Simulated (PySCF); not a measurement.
## Run report: CGaN, NMR shielding calculation

- system: CGaN (Gallium Isocyanide)
- method: GIAO WP04/pcSseg-2 NMR shielding, non-relativistic, IEF-PCM chloroform (PySCF 2.14.0)

The geometry comes from this level: PBE0-D3(BJ)/def2-TZVP. Figures and captions count atoms from 1; the log counts them from 0 in places.

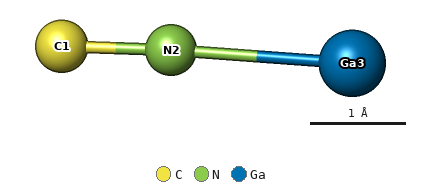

Fig. 1: The input geometry (ball-and-stick view, seen at a tilt; atoms are numbered from 1 in the order of the input). Sticks mark near contacts. Bond lengths as drawn: C–N 1.18 Å and Ga–N 1.95 Å.

### The input
```
{"job": {"kind": "nmr", "xc": "WP04", "basis": "pcSseg-2", "pop": false, "solvent": "chloroform"}, "charge": 0, "multiplicity": 1}
C     -1.296206    -0.576554    -0.016057
N     -0.256681    -0.028529    -0.035985
Ga     1.499376     0.815713    -0.039189
```

The first line tells a small driver script what to run in PySCF; the rest is the geometry in Å.

Hardware: 1 CPU thread, shared host.

Launch command:
```bash
OMP_NUM_THREADS=1 python <driver script> task.json out
```

### The program's output
```
coarse grid: 17720 points
cycle   1  E = -2030.3213782252  dE = -4.048e-01  |g| = 6.313e-01  |ddm| = 1.410e+00
cycle   2  E = -2030.1660317362  dE =  1.553e-01  |g| = 9.914e-01  |ddm| = 9.702e-01
cycle   3  E = -2030.3735925879  dE = -2.076e-01  |g| = 2.773e-01  |ddm| = 6.136e-01
cycle   4  E = -2030.3892498452  dE = -1.566e-02  |g| = 8.786e-02  |ddm| = 1.905e-01
cycle   5  E = -2030.3910734375  dE = -1.824e-03  |g| = 2.411e-02  |ddm| = 7.107e-02
cycle   6  E = -2030.3911157021  dE = -4.226e-05  |g| = 2.866e-03  |ddm| = 8.911e-03
cycle   7  E = -2030.3911164656  dE = -7.634e-07  |g| = 2.340e-04  |ddm| = 2.397e-03
final grid: 35496 points
cycle   8  E = -2030.3911125990  dE = -1.617e-08  |g| = 3.228e-04  |ddm| = 6.180e-04
cycle   9  E = -2030.3911125491  dE =  4.993e-08  |g| = 6.383e-04  |ddm| = 3.679e-04
cycle  10  E = -2030.3911126100  dE = -6.096e-08  |g| = 1.115e-04  |ddm| = 2.746e-04
cycle  11  E = -2030.3911126123  dE = -2.246e-09  |g| = 1.412e-05  |ddm| = 5.456e-05
cycle  12  E = -2030.3911126123  dE = -2.728e-11  |g| = 9.476e-07  |ddm| = 1.040e-05
```

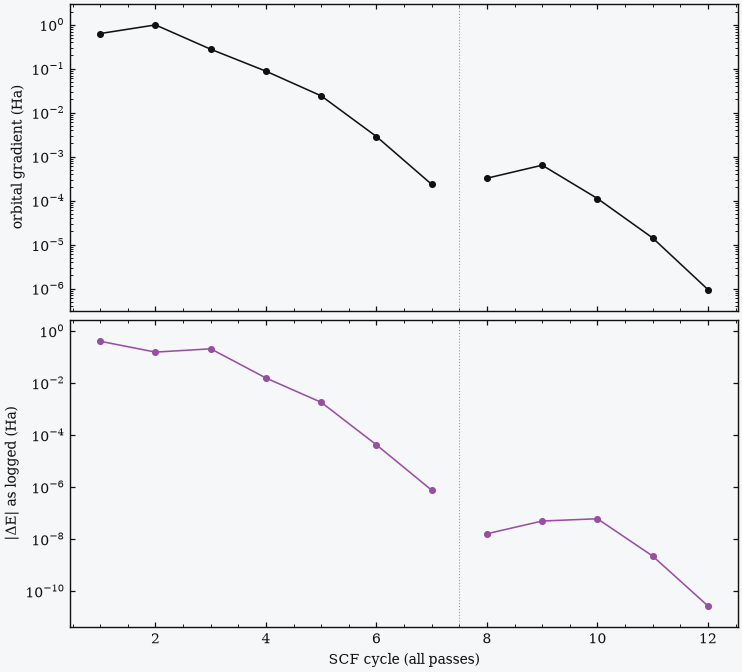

Fig. 2: Convergence of the self-consistent field: orbital gradient and size of the energy change against the SCF cycle. The dotted line marks the change from a coarse to the final integration grid. The first 7 cycles use a coarse grid, the final grid takes over at cycle 8, and the field converges after 12 cycles in all.

```
converged SCF energy = -2030.3911126123

GIAO shielding tensors (ppm)
atom      isotropic    diamagn.    paramagn.     s11        s22        s33       span
  0 C       -2.564     265.197    -267.762   -142.957   -142.906    278.170    421.127
  1 N      -28.038     322.854    -350.892   -219.217   -219.131    354.233    573.450
  2 Ga    2026.486    2644.809    -618.324   1716.422   1716.674   2646.361    929.939
```

### Key numbers

| quantity | value |
| --- | --- |
| outcome | converged |
| total energy | −2030.391113 hartree |
| HOMO | −8.64 eV |
| LUMO | −3.36 eV |
| dipole moment | 5.30 D |
| isotropic shielding, C | −2.6 ppm |
| isotropic shielding, N | −28.0 ppm |
| isotropic shielding, Ga | 2026.5 ppm |
| wall time | 4.5 s |
| peak memory | 0.55 GiB |

### Remarks

Spin–orbit coupling is left out, which matters for the heavy atoms.

Hardware used: one thread of Arm Neoverse V1. The machine was shared with other jobs.
